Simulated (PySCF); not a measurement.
# Geometry relaxation of SiHSF3 (part 1 of 2)

- system: SiHSF3, SMILES F[Si](F)(F)S
- method: BP86/cc-pVDZ, RKS (PySCF 2.14.0)

The geometry comes from this level: PBE0-D4/def2-TZVP.

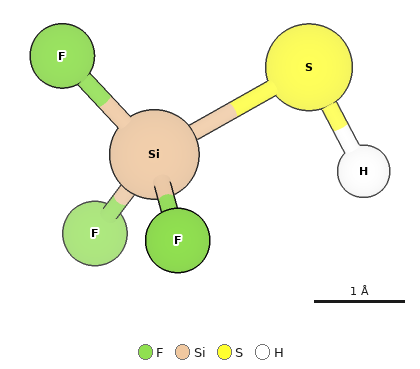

Figure 1. The structure as given in the input (ball-and-stick view, seen at a tilt). Bond lengths as drawn: F–Si 1.57 Å, H–S 1.35 Å and S–Si 2.09 Å.

Input (input.py):
```python
from pyscf import gto, dft
from pyscf.geomopt.geometric_solver import kernel as optimise

mol = gto.M(
    atom=[
    ('F', (0.466800, -0.998900, 1.589500)),
    ('Si', (0.253700, -0.377400, 0.162100)),
    ('F', (-0.333300, -1.487500, -0.786100)),
    ('F', (1.659400, 0.005000, -0.432600)),
    ('S', (-1.016800, 1.267900, 0.370500)),
    ('H', (-0.987600, 1.526900, -0.949600)),
],
    verbose=3,
    charge=0,
    basis='cc-pvdz',
    max_memory=1860,
)

ks = dft.RKS(mol, xc='bp86')
ks.conv_tol = 1e-10
ks.grids.level = 4
converged, mol_eq = optimise(ks, maxsteps=60, convergence_set='GAU_TIGHT')
print('converged:', converged)
print(mol_eq.tostring())

ks.reset(mol_eq)
mol = mol_eq
ks.kernel()
if not ks.converged:
    ks = ks.newton().run(ks.mo_coeff, ks.mo_occ)
etot = ks.e_tot
print('E = %.10f Eh' % etot)
```

Run on 1 thread of Arm Neoverse V1, 24 GiB of memory available, shared host.

Launched with:
```bash
OMP_NUM_THREADS=1 python input.py
```

The program's output:
```
#|     Arguments passed to driver run_optimizer():      |#
convergence_set           GAU_TIGHT
customengine              <pyscf.geomopt.geometric_solver.PySCFEngine object>
maxiter                   60
----------------------------------------------------------
Custom engine selected.
Bonds will be generated from interatomic distances less than 1.20 times sum of covalent radii
18 internal coordinates being used (instead of 18 Cartesians)
Internal coordinate system (atoms numbered from 1):
Distance 1-2
Distance 2-3
Distance 2-4
Distance 2-5
Distance 5-6
Angle 1-2-3
Angle 1-2-4
Angle 1-2-5
Angle 3-2-4
Angle 3-2-5
Angle 4-2-5
Angle 2-5-6
Dihedral 1-2-5-6
Dihedral 3-2-5-6
Dihedral 4-2-5-6
Translation-X 1-6
Translation-Y 1-6
Translation-Z 1-6
Rotation-A 1-6
Rotation-B 1-6
Rotation-C 1-6
<class 'geometric.internal.Distance'> : 5
<class 'geometric.internal.Angle'> : 7
<class 'geometric.internal.Dihedral'> : 3
<class 'geometric.internal.TranslationX'> : 1
<class 'geometric.internal.TranslationY'> : 1
<class 'geometric.internal.TranslationZ'> : 1
<class 'geometric.internal.RotationA'> : 1
<class 'geometric.internal.RotationB'> : 1
<class 'geometric.internal.RotationC'> : 1
> ===== Optimization Info: ====
> Job type: Energy minimization
> Maximum number of optimization cycles: 60
> Initial / maximum trust radius (Angstrom): 0.100 / 0.300
> Convergence Criteria:
> Will converge when all 5 criteria are reached:
>  |Delta-E| < 1.00e-06
>  RMS-Grad  < 1.00e-05
>  Max-Grad  < 1.50e-05
>  RMS-Disp  < 4.00e-05
>  Max-Disp  < 6.00e-05
> === End Optimization Info ===

Geometry optimization cycle 1
Cartesian coordinates (Angstrom)
 Atom        New coordinates             dX        dY        dZ
   F   0.466800  -0.998900   1.589500    0.000000  0.000000 -0.000000
  Si   0.253700  -0.377400   0.162100    0.000000  0.000000  0.000000
   F  -0.333300  -1.487500  -0.786100    0.000000  0.000000  0.000000
   F   1.659400   0.005000  -0.432600    0.000000  0.000000  0.000000
   S  -1.016800   1.267900   0.370500    0.000000  0.000000 -0.000000
   H  -0.987600   1.526900  -0.949600    0.000000  0.000000  0.000000

WARN: Mole.unit (angstrom) is changed to Bohr

converged SCF energy = -988.075828124111
--------------- RKS_Scanner gradients ---------------
         x                y                z
0 F    -0.0066700859     0.0198146455    -0.0466179702
1 Si     0.0238064341    -0.0311423259    -0.0024403672
2 F     0.0194298643     0.0360039609     0.0309969044
3 F    -0.0457785605    -0.0128176333     0.0194967232
4 S     0.0092333354    -0.0093090297    -0.0131973159
5 H    -0.0001089732    -0.0025304108     0.0117837142
----------------------------------------------
cycle 1: E = -988.075828124  dE = -988.076  norm(grad) = 0.0995939
Step    0 : Gradient = 4.066e-02/5.138e-02 (rms/max) Energy = -988.0758281241
Hessian Eigenvalues: 2.30000e-02 5.00000e-02 5.00000e-02 ... 5.66987e-01 5.67047e-01 5.71824e-01

Geometry optimization cycle 2
Cartesian coordinates (Angstrom)
 Atom        New coordinates             dX        dY        dZ
   F   0.474625  -1.017524   1.637615    0.007825 -0.018624  0.048115
  Si   0.257257  -0.381732   0.165039    0.003557 -0.004332  0.002939
   F  -0.350295  -1.524506  -0.811684   -0.016995 -0.037006 -0.025584
   F   1.704531   0.015448  -0.448703    0.045131  0.010448 -0.016103
   S  -1.032184   1.287244   0.376718   -0.015384  0.019344  0.006218
   H  -1.006146   1.555850  -0.966563   -0.018546  0.028950 -0.016963
converged SCF energy = -988.08488675573
--------------- RKS_Scanner gradients ---------------
         x                y                z
0 F    -0.0018087542     0.0047643156    -0.0103790310
1 Si     0.0068387133    -0.0090171246    -0.0004177716
2 F     0.0038072225     0.0086010216     0.0070210927
3 F    -0.0106341989    -0.0022187485     0.0045316953
4 S     0.0019867072    -0.0024816297    -0.0006942152
5 H    -0.0002797835     0.0003708238    -0.0000404167
----------------------------------------------
cycle 2: E = -988.084886756  dE = -0.00905863  norm(grad) = 0.0234321
Step    1 : Displace = 3.998e-02/5.218e-02 (rms/max) Trust = 1.000e-01 (=) Grad = 9.566e-03/1.177e-02 (rms/max) E (change) = -988.0848867557 (-9.059e-03) Quality = 1.184
Hessian Eigenvalues: 2.29999e-02 4.99972e-02 5.00000e-02 ... 4.47513e-01 5.67017e-01 5.70296e-01

Geometry optimization cycle 3
Cartesian coordinates (Angstrom)
 Atom        New coordinates             dX        dY        dZ
   F   0.478400  -1.020953   1.648340    0.003775 -0.003429  0.010724
  Si   0.255551  -0.377812   0.164407   -0.001706  0.003920 -0.000632
   F  -0.350908  -1.535797  -0.818863   -0.000613 -0.011291 -0.007179
   F   1.717240   0.015354  -0.455643    0.012709 -0.000094 -0.006940
   S  -1.038994   1.296350   0.378599   -0.006811  0.009106  0.001880
   H  -1.006171   1.556119  -0.966154   -0.000024  0.000268  0.000409
converged SCF energy = -988.085464194329
--------------- RKS_Scanner gradients ---------------
         x                y                z
0 F    -0.0003884640     0.0008143777    -0.0016084858
1 Si     0.0016368203    -0.0021120579    -0.0003770245
2 F     0.0005019821     0.0014070704     0.0011508440
3 F    -0.0017061070    -0.0002521499     0.0008339022
4 S    -0.0000764524     0.0001244034    -0.0000997997
5 H    -0.0000570765     0.0000421064     0.0001172305
----------------------------------------------
cycle 3: E = -988.085464194  dE = -0.000577439  norm(grad) = 0.00423787
Step    2 : Displace = 1.054e-02/1.326e-02 (rms/max) Trust = 1.414e-01 (+) Grad = 1.730e-03/2.699e-03 (rms/max) E (change) = -988.0854641943 (-5.774e-04) Quality = 1.142
Hessian Eigenvalues: 2.29979e-02 4.99364e-02 5.00000e-02 ... 3.84925e-01 5.67017e-01 5.70290e-01

Geometry optimization cycle 4
Cartesian coordinates (Angstrom)
 Atom        New coordinates             dX        dY        dZ
   F   0.481433  -1.021469   1.650516    0.003033 -0.000516  0.002176
  Si   0.255587  -0.376548   0.164886    0.000036  0.001264  0.000479
   F  -0.349907  -1.537970  -0.819476    0.001001 -0.002174 -0.000613
   F   1.719370   0.015169  -0.458376    0.002129 -0.000186 -0.002733
   S  -1.039296   1.297286   0.378608   -0.000301  0.000936  0.000009
   H  -1.005049   1.554946  -0.966799    0.001122 -0.001173 -0.000645
converged SCF energy = -988.085481078706
--------------- RKS_Scanner gradients ---------------
         x                y                z
0 F    -0.0000763371     0.0000341718    -0.0000387537
1 Si     0.0003047683    -0.0003915004    -0.0001661864
2 F     0.0000033144     0.0001187507     0.0000615336
3 F    -0.0001195159     0.0000183490     0.0001108330
4 S    -0.0001780389     0.0002226538     0.0000410628
5 H    -0.0000214735     0.0000215699     0.0000080917
----------------------------------------------
cycle 4: E = -988.085481079  dE = -1.68844e-05  norm(grad) = 0.000641113
Step    3 : Displace = 1.944e-03/2.536e-03 (rms/max) Trust = 2.000e-01 (+) Grad = 2.617e-04/5.232e-04 (rms/max) E (change) = -988.0854810787 (-1.688e-05) Quality = 1.046
Hessian Eigenvalues: 2.29446e-02 4.81519e-02 5.00000e-02 ... 3.85318e-01 5.67017e-01 5.70651e-01

Geometry optimization cycle 5
Cartesian coordinates (Angstrom)
 Atom        New coordinates             dX        dY        dZ
   F   0.483762  -1.020909   1.650734    0.002329  0.000560  0.000218
  Si   0.256363  -0.376319   0.164978    0.000775  0.000229  0.000091
   F  -0.349006  -1.538767  -0.818708    0.000901 -0.000797  0.000768
   F   1.719849   0.015108  -0.459888    0.000479 -0.000061 -0.001512
   S  -1.038468   1.296808   0.378295    0.000827 -0.000478 -0.000313
   H  -1.004002   1.553748  -0.967261    0.001046 -0.001197 -0.000461
converged SCF energy = -988.085481494367
--------------- RKS_Scanner gradients ---------------
         x                y                z
0 F    -0.0000389153    -0.0000398520     0.0000706699
1 Si     0.0000395589    -0.0000624010    -0.0000652407
2 F    -0.0000218376    -0.0000009155    -0.0000473018
3 F     0.0000247118     0.0000233924     0.0000312396
4 S    -0.0000781750     0.0000903941     0.0000253871
5 H    -0.0000124453     0.0000123663     0.0000028140
----------------------------------------------
cycle 5: E = -988.085481494  dE = -4.1566e-07  norm(grad) = 0.000194688
Step    4 : Displace = 4.981e-04/8.082e-04 (rms/max) Trust = 2.828e-01 (+) Grad = 7.948e-05/1.222e-04 (rms/max) E (change) = -988.0854814944 (-4.157e-07) Quality = 0.704
Hessian Eigenvalues: 1.61262e-02 2.59782e-02 4.99999e-02 ... 4.71048e-01 5.67016e-01 5.69238e-01

Geometry optimization cycle 6
Cartesian coordinates (Angstrom)
 Atom        New coordinates             dX        dY        dZ
   F   0.489490  -1.019182   1.650945    0.005728  0.001727  0.000212
  Si   0.258808  -0.376283   0.164890    0.002445  0.000036 -0.000088
   F  -0.346730  -1.540916  -0.816441    0.002276 -0.002149  0.002267
   F   1.721130   0.014896  -0.463388    0.001280 -0.000212 -0.003500
   S  -1.036285   1.295583   0.377376    0.002183 -0.001225 -0.000919
   H  -1.001841   1.551283  -0.968422    0.002161 -0.002465 -0.001161
converged SCF energy = -988.085481328221
--------------- RKS_Scanner gradients ---------------
         x                y                z
0 F    -0.0000077738    -0.0000851290     0.0000979724
1 Si    -0.0002520718     0.0002909518     0.0000862838
2 F    -0.0000247417    -0.0000853722    -0.0001268396
3 F     0.0001224837     0.0000107779    -0.0000318333
4 S     0.0000758434    -0.0001125086    -0.0000073497
5 H    -0.0000013995     0.0000015278     0.0000020113
----------------------------------------------
cycle 6: E = -988.085481328  dE = 1.66146e-07  norm(grad) = 0.000480768
Step    5 : Displace = 8.799e-04/1.490e-03 (rms/max) Trust = 2.828e-01 (=) Grad = 1.963e-04/3.945e-04 (rms/max) E (change) = -988.0854813282 (+1.661e-07) Quality = -0.226
Hessian Eigenvalues: 5.79385e-03 2.45630e-02 5.00000e-02 ... 5.37083e-01 5.67016e-01 5.73349e-01

Geometry optimization cycle 7
Cartesian coordinates (Angstrom)
 Atom        New coordinates             dX        dY        dZ
   F   0.493753  -1.017742   1.650996    0.004263  0.001440  0.000050
  Si   0.260969  -0.376513   0.164632    0.002160 -0.000230 -0.000259
   F  -0.344963  -1.542648  -0.814635    0.001767 -0.001732  0.001806
   F   1.722288   0.014702  -0.465902    0.001159 -0.000194 -0.002514
   S  -1.034540   1.294797   0.376616    0.001744 -0.000786 -0.000761
   H  -1.000616   1.549676  -0.969346    0.001225 -0.001607 -0.000924
converged SCF energy = -988.085481200678
--------------- RKS_Scanner gradients ---------------
         x                y                z
0 F    -0.0000098519    -0.0000735323     0.0000513982
1 Si    -0.0002917177     0.0003339467     0.0001311956
2 F    -0.0000131562    -0.0000754700    -0.0001164275
3 F     0.0001064180     0.0000011033    -0.0000288532
4 S     0.0001190085    -0.0001674341    -0.0000193561
5 H     0.0000008658    -0.0000004012     0.0000044634
----------------------------------------------
cycle 7: E = -988.085481201  dE = 1.27543e-07  norm(grad) = 0.0005442
Step    6 : Displace = 4.528e-04/7.677e-04 (rms/max) Trust = 4.400e-04 (-) Grad = 2.222e-04/4.624e-04 (rms/max) E (change) = -988.0854812007 (+1.275e-07) Quality = -0.194
Hessian Eigenvalues: 7.14640e-04 2.36343e-02 4.99995e-02 ... 4.75876e-01 5.67016e-01 6.05016e-01

Geometry optimization cycle 8
Cartesian coordinates (Angstrom)
 Atom        New coordinates             dX        dY        dZ
   F   0.495839  -1.016916   1.650907    0.002086  0.000826 -0.000089
  Si   0.262309  -0.376844   0.164355    0.001341 -0.000331 -0.000277
   F  -0.344020  -1.543587  -0.813632    0.000943 -0.000939  0.001003
   F   1.722985   0.014588  -0.467062    0.000697 -0.000115 -0.001160
   S  -1.033565   1.294505   0.376184    0.000976 -0.000292 -0.000432
   H  -1.000309   1.549048  -0.969846    0.000307 -0.000628 -0.000500
converged SCF energy = -988.085481373956
--------------- RKS_Scanner gradients ---------------
         x                y                z
0 F    -0.0000361258    -0.0000218430    -0.0000487569
1 Si    -0.0001539396     0.0001585919     0.0001022089
2 F     0.0000121958     0.0000040138    -0.0000424662
3 F     0.0000064480    -0.0000082378     0.0000205574
4 S     0.0000849334    -0.0001186831    -0.0000165471
5 H    -0.0000028699     0.0000032829     0.0000086391
----------------------------------------------
cycle 8: E = -988.085481374  dE = -1.73278e-07  norm(grad) = 0.00029601
Step    7 : Displace = 2.325e-04/3.318e-04 (rms/max) Trust = 2.200e-04 (-) Grad = 1.208e-04/2.435e-04 (rms/max) E (change) = -988.0854813740 (-1.733e-07) Quality = 0.282
Hessian Eigenvalues: 6.06240e-04 2.32608e-02 4.99995e-02 ... 5.32613e-01 5.67016e-01 6.41691e-01
```

Timing: the PySCF run behind this (6 atoms in its input) took 3.4 min of wall time on one thread of Arm Neoverse V1. The machine was shared with other jobs, which can slow a run.
